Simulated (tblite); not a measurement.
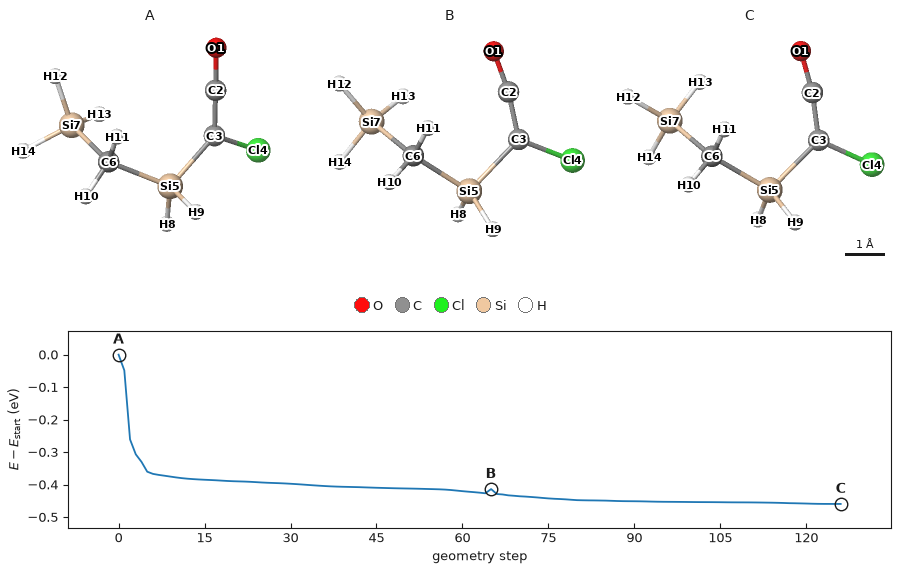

Frames of a relaxation of C₃H₇ClOSi₂, marked on the history of the run. A ball-and-stick model, seen face on.

Theory: GFN2-xTB geometry optimisation, gas phase (tblite). 

**What happens along the run?**

H13 moves most after the best rigid fit: 1.05 Å. Largest moves by element: H 1.05 Å, Cl 0.67 Å, O 0.64 Å, C 0.33 Å, Si 0.15 Å. Among the contacts that change: C3–Si5 1.836 → 1.900 Å, C6–Si7 1.850 → 1.907 Å, Si5–C6 1.842 → 1.892 Å, O1–C2 1.216 → 1.166 Å. Bond angles that change, for instance: O1–C2–C3 179.0° → 171.5°, H10–C6–H11 112.0° → 106.0°, C6–Si5–H9 107.1° → 112.1°. Among other motions, groups turn about C6–Si7 by about 50°, C3–Si5 by about 30°. After 126 geometry steps the energy has fallen by 0.460 eV. From step 0 to 65: O1 moves most (0.71 Å), energy −0.414 eV. From step 65 to 126: H13 moves most (0.52 Å), energy −0.046 eV.

Cost: the GFN2-xTB geometry optimisation behind this (14 atoms in its input) took 1 s of wall time on one thread of Arm Neoverse V1, with a peak memory of 0.18 GiB. The host was shared with other jobs, which can slow a run.
